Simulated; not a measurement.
# Which axis? Three views of SrZrO₃

SrZrO₃, trigonal, space group R3̄c (No. 167); a = 5.764 Å and c = 13.942 Å. Cell and atoms were relaxed with LDA.

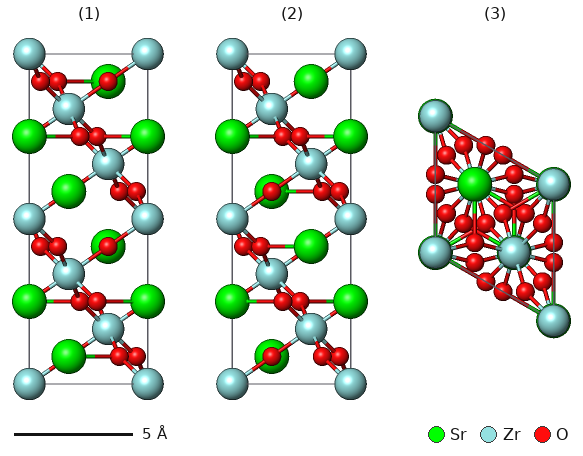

**Which panel looks down c?** Panel (3). Down c the outline of a hexagonal cell is a rhombus with angles of 60° and 120°, 5.76 Å on a side. The other two show rectangles of 4.99 by 13.94 Å, since a and b make an angle of 120° and so one of them is seen foreshortened.

Atoms that lie behind one another merge in such a view: the 50 balls drawn show at 30 places down a, 30 places down b and 28 places down c.

This arrangement was built for the calculation; it isn't taken from a measured crystal.

Measured cost: 16 s on 4 threads of Intel Xeon 6975P-C (Granite Rapids), shared host (cell relaxation, LDA, SrZrO3, 10 atoms, k-mesh 6×6×6, cutoff 420 eV).
